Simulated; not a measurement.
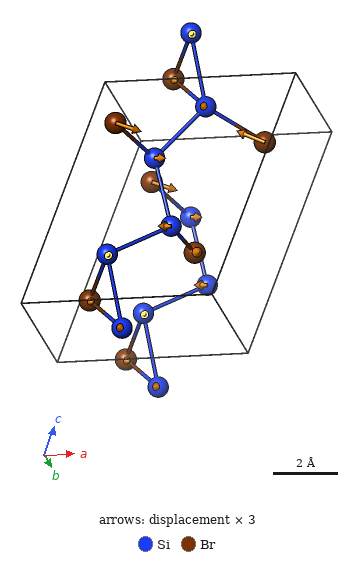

This is a relaxation of solid SiBr (a generated structure, set up in P1) (coarse preliminary run). The starting structure is drawn; orange arrows show the displacements (the part carried along by the change of the cell is left out), magnified 3 times.

Style: ball-and-stick. Shown: the cell of the calculation, from a free direction.

The calculation used an electronic-structure code, DFT PBE, scalar-relativistic, plane waves, PAW. Settings: plane-wave cutoff 420 eV; k-point mesh 4 × 4 × 4; occupations gaussian; smearing width 0.1 eV; no spin polarisation; cell and atoms relaxed; force threshold 0.04 eV/Å; at most 70 steps.

**Which element moves most?**

Bromine: up to 0.34 Å, against 0.16 Å for silicon.

**Describe the change and its energy.**

The atom that moves furthest relative to the cell is a Br atom (0.34 Å along [−3 0 1]). By element the largest moves are Br 0.34 Å, Si 0.16 Å. The volume changes by +20.4 %, with a 6.085 → 6.843 Å (+12.5 %), b 6.105 → 6.515 Å (+6.7 %), c 7.764 → 7.726 Å (−0.5 %), α 87.6° → 87.7°, β 69.9° → 71.1°, γ 87.3° → 88.4°. Some distances before and after: Si–Si 2.287 → 2.254 Å, Br–Si 2.293 → 2.269 Å, Br–Si 2.263 → 2.242 Å, Si–Si 2.378 → 2.362 Å. Among the angles between lasting bonds that change: Si–Si–Br 101.1° → 106.0°, Si–Si–Br 118.9° → 122.7°, Si–Si–Si 123.7° → 127.2°. The space group stays P1 (No. 1). The energy falls by 0.179 eV per cell of the calculation in 4 accepted moves (6 points after the start). The largest force component goes from 0.21 to 0.024 eV/Å. Pressure: 0.54 GPa at the start and 0.04 GPa at the end. The line search rejected the trial step at point 4 of the run. At 1 point the geometry stayed and the basis and grid were re-selected for the new cell (energy shift of 12.3 meV per cell of the calculation at most each time). Cost: 110 s on 1 thread of Intel(R) Xeon(R) 6975P-C (Granite Rapids), with other jobs on the host, peak memory 0.63 GiB.
